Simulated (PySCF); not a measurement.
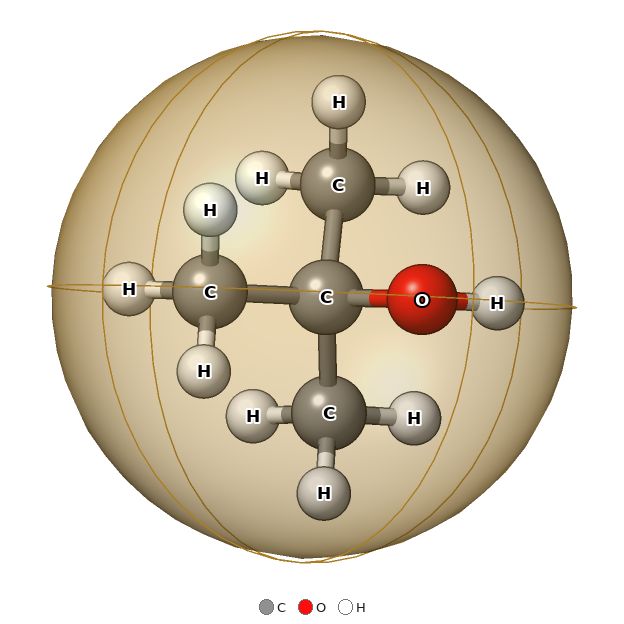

The ellipsoid shows the static dipole polarisability: its half-axes are proportional to the principal values. The geometry was computed by an optimisation with PBE0-D3(BJ)/def2-SVP. No frequency run is at hand to confirm it as a minimum. Level of theory: B3LYP/def2-SVPD in chloroform (IEF-PCM) (PySCF 2.14.0).

Question. Give the principal values, the mean and the anisotropy.

Answer. Principal values 68.6, 70.7, 71.4 bohr³; mean 70.2 bohr³ (10.41 Å³); anisotropy 2.5 bohr³, so the longest axis is 1.04 times the shortest.

Run time: the TDDFT B3LYP/def2-SVPD run behind this (15 atoms in its input) needed 32 s (wall time) on one thread (processor not recorded).
